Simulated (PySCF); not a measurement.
**Run report: C$_{3}$H$_{8}$O$_{3}$S, NMR shielding calculation**

C$_{3}$H$_{8}$O$_{3}$S, SMILES CC(C)S(=O)(=O)O, computed with GIAO PBE0/pcSseg-1 NMR shielding, non-relativistic, gas phase (PySCF 2.14.0).

The geometry comes from this level: GFN2-xTB, MD frame at 2224.5 fs, 600 K. Figures and captions count atoms from 1; the log counts them from 0 in places.

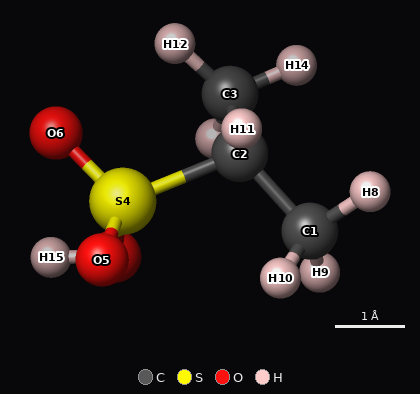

Figure 1. The structure (ball-and-stick view, seen at a tilt; atoms are numbered from 1 in the order of the input). Bond lengths as drawn: C–C 1.49 to 1.54 Å, C–H 1.04 to 1.17 Å, C–S 1.86 Å, H–O 0.95 Å and O–S 1.36 to 1.60 Å.

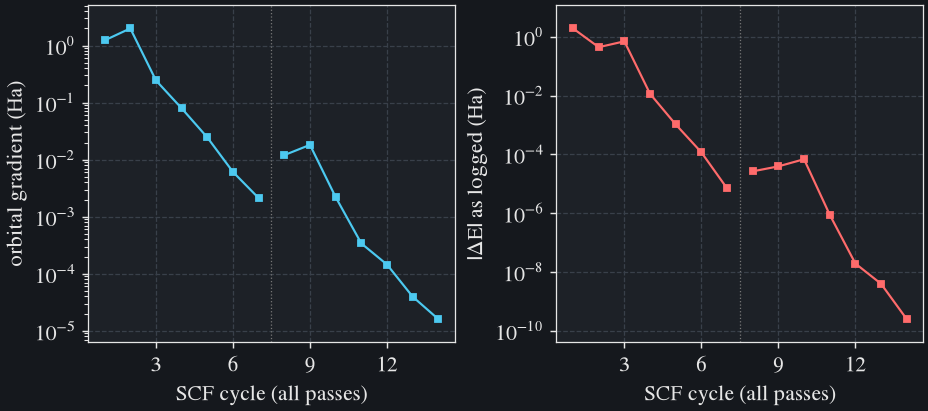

Figure 2. Convergence of the self-consistent field: orbital gradient and size of the energy change against the SCF cycle. The dotted line marks the change from a coarse to the final integration grid. The first 7 cycles use a coarse grid, the final grid takes over at cycle 8, and the field converges after 14 cycles in all.

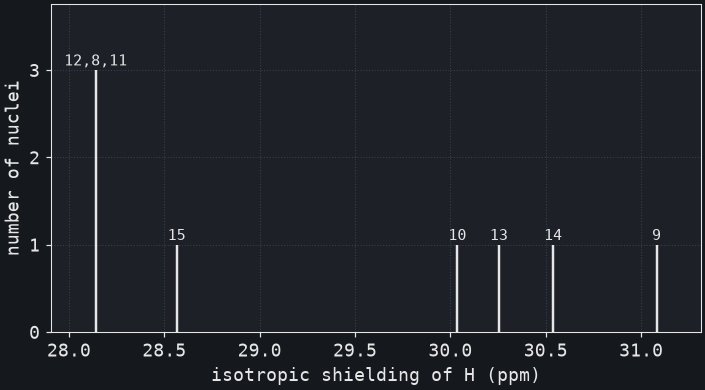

Figure 3. Isotropic shieldings of the hydrogen nuclei in this fixed geometry, labelled by atom number; shielding grows to the right, so chemical shift grows to the left. The least shielded is H12 (28.1 ppm), the most shielded H9 (31.1 ppm).

The input that produced these results follows, with the program's output.

Input file
```
{"job": {"kind": "nmr", "xc": "PBE0", "basis": "pcSseg-1", "pop": false}, "charge": 0, "multiplicity": 1}
C      0.096097    -3.729892     0.142757
C      0.055471    -3.247153    -1.315170
C     -1.089958    -3.503485    -2.225976
S      0.182674    -1.388742    -1.358712
O      1.144392    -0.734221    -0.646508
O     -0.065693    -0.903371    -2.682099
O     -1.231488    -0.997996    -0.732503
H      0.626969    -4.756470    -0.006259
H     -0.772605    -3.644521     0.714243
H      0.741014    -3.035600     0.632643
H      1.132194    -3.386665    -1.587135
H     -0.859372    -3.054589    -3.222060
H     -1.932342    -3.072150    -1.749071
H     -1.226053    -4.572778    -2.227766
H     -1.420221    -0.141520    -1.101601
```

The first line tells a small driver script what to run in PySCF; the rest is the geometry in Å.

Launched with:
```bash
OMP_NUM_THREADS=1 python <driver script> task.json out
```

Log
```
coarse grid: 13104 points
cycle   1  E = -741.9714287475  dE =  1.913e+00  |g| = 1.235e+00  |ddm| = 3.615e+00
cycle   2  E = -741.5316788435  dE =  4.397e-01  |g| = 2.001e+00  |ddm| = 2.420e+00
cycle   3  E = -742.2276303381  dE = -6.960e-01  |g| = 2.450e-01  |ddm| = 1.706e+00
cycle   4  E = -742.2390701828  dE = -1.144e-02  |g| = 7.963e-02  |ddm| = 2.440e-01
cycle   5  E = -742.2401069148  dE = -1.037e-03  |g| = 2.458e-02  |ddm| = 6.475e-02
cycle   6  E = -742.2402236940  dE = -1.168e-04  |g| = 6.100e-03  |ddm| = 2.273e-02
cycle   7  E = -742.2402306643  dE = -6.970e-06  |g| = 2.125e-03  |ddm| = 6.011e-03
final grid: 121976 points
cycle   8  E = -742.3145421452  dE = -2.637e-05  |g| = 1.203e-02  |ddm| = 2.740e-02
cycle   9  E = -742.3145032104  dE =  3.893e-05  |g| = 1.819e-02  |ddm| = 2.450e-02
cycle  10  E = -742.3145713414  dE = -6.813e-05  |g| = 2.209e-03  |ddm| = 1.529e-02
cycle  11  E = -742.3145722250  dE = -8.836e-07  |g| = 3.409e-04  |ddm| = 1.769e-03
cycle  12  E = -742.3145722444  dE = -1.931e-08  |g| = 1.452e-04  |ddm| = 3.596e-04
cycle  13  E = -742.3145722483  dE = -3.945e-09  |g| = 3.975e-05  |ddm| = 1.331e-04
cycle  14  E = -742.3145722486  dE = -2.483e-10  |g| = 1.603e-05  |ddm| = 3.740e-05
converged SCF energy = -742.3145722486

GIAO shielding tensors (ppm)
atom      isotropic    diamagn.    paramagn.     s11        s22        s33       span
  0 C      168.783     253.029     -84.246    155.156    163.102    188.090     32.935
  1 C      113.435     272.638    -159.203     85.164    101.908    153.233     68.069
  2 C      171.066     244.624     -73.558    160.725    166.687    185.785     25.061
  3 S      182.270    1059.792    -877.522     64.256    150.502    332.051    267.795
  4 O      143.102     404.553    -261.450     94.532    131.971    202.804    108.272
  5 O      113.476     399.941    -286.465     68.718    117.938    153.771     85.053
  6 O      144.236     401.118    -256.882     47.450    105.794    279.464    232.014
  7 H       28.139      26.016       2.124     22.892     26.027     35.500     12.608
  8 H       31.081      31.792      -0.711     27.549     28.998     36.696      9.147
  9 H       30.037      33.241      -3.204     25.008     30.577     34.525      9.517
 10 H       28.145      33.400      -5.254     24.826     28.871     30.739      5.913
 11 H       28.135      25.649       2.486     22.467     28.012     33.927     11.460
 12 H       30.254      29.474       0.780     26.051     30.544     34.168      8.117
 13 H       30.538      25.198       5.340     25.855     28.208     37.552     11.697
 14 H       28.565      37.471      -8.906     24.219     24.700     36.775     12.556
```

Results in brief

- outcome: converged
- total energy: −742.314572 hartree
- HOMO: −8.25 eV
- LUMO: 0.70 eV
- dipole moment: 3.41 D
- isotropic shielding, C: 113.4 to 171.1 ppm
- isotropic shielding, S: 182.3 ppm
- isotropic shielding, O: 113.5 to 144.2 ppm
- isotropic shielding, H: 28.1 to 31.1 ppm
- hardware: 1 CPU thread, shared host
- wall time: 17 s
- peak memory: 0.84 GiB

Hardware used: one thread of AMD EPYC 7B13. The machine was shared with other jobs.
